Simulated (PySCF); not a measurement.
# TiH (quartet): what the fields show

```
atom   x (Å)   y (Å)    z (Å)
  Ti  0.0000  0.0000  -0.0362
   H  0.0000  0.0000   1.7208
```

The calculation used PySCF, PBE0/def2-TZVPP, non-relativistic Hamiltonian with scalar-relativistic core potentials where named, at a bond length of 1.757 Å.

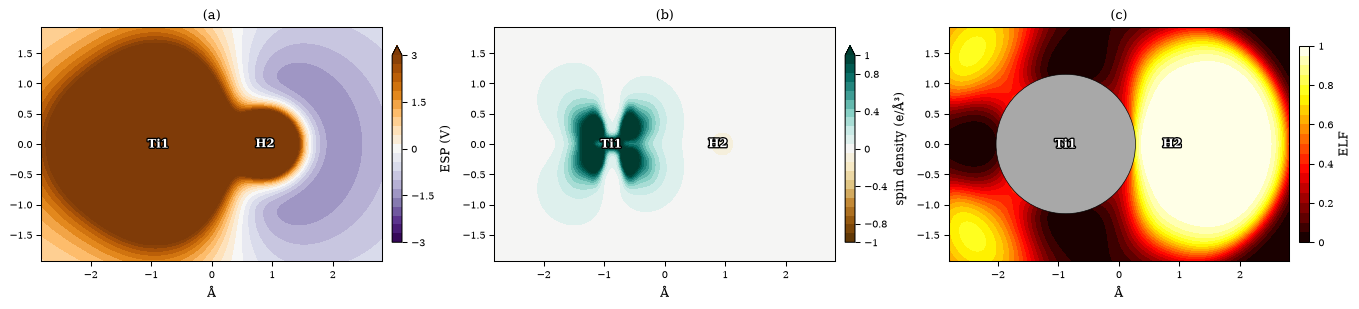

Figure 1. (a) electrostatic potential; (b) spin density; (c) ELF on a plane that holds the molecular axis. Grey discs cover the atomic cores in the ELF map.

Question: What do the fields say about this system?

Answer:
- The plane passes through Ti and H nuclei.
- Ti–H (1.76 Å): the ELF climbs to about 1 towards the hydrogen.
- The unpaired spin (3 electrons) lies mostly on Ti1 (about 3.0), in electrons by Hirshfeld's partition.
- In this plane, outside the dense part of the molecule, the potential is most negative (−1.5 V) near H2.

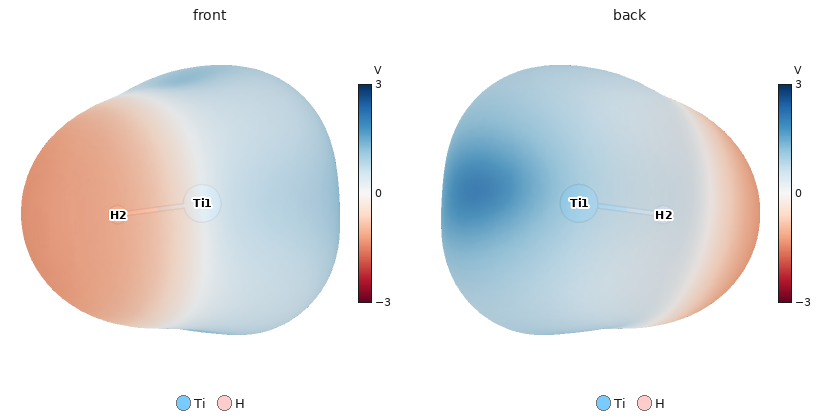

Figure 2. The electrostatic potential painted on the density surface at 0.001 e/bohr³, seen from the front and from behind; the colour scale runs from red (negative) to blue (positive).

Question: Describe the electrostatic potential map.

Answer: The most negative region (about −1.3 V, or −30 kcal/mol for a unit charge) lies over H2, the most positive (about +2.1 V, or +48 kcal/mol for a unit charge) over Ti1.
